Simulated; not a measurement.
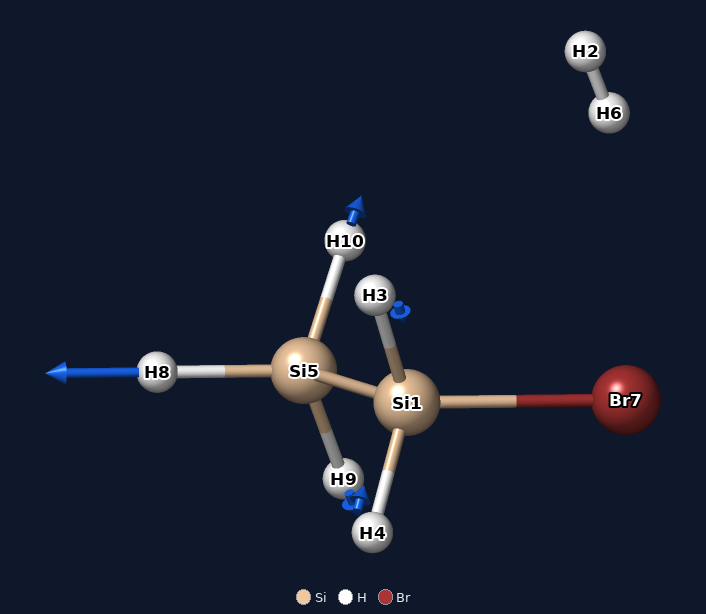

The arrows show one normal mode. Harmonic vibrations computed with RKS PBE0-D4/def2-TZVP at a stationary point of the same level.

### What kind of motion is it?

Mostly Si–H stretching.

### Estimate its harmonic wavenumber.

2216 cm⁻¹; it is mode 19 of 24 counted from the lowest.

The PBE0-D4/def2-TZVP vibrational analysis behind this (10 atoms in its input) took 92 s (wall time) on 4 threads of Arm Neoverse V2. The host was shared with other jobs. The program was a development build.
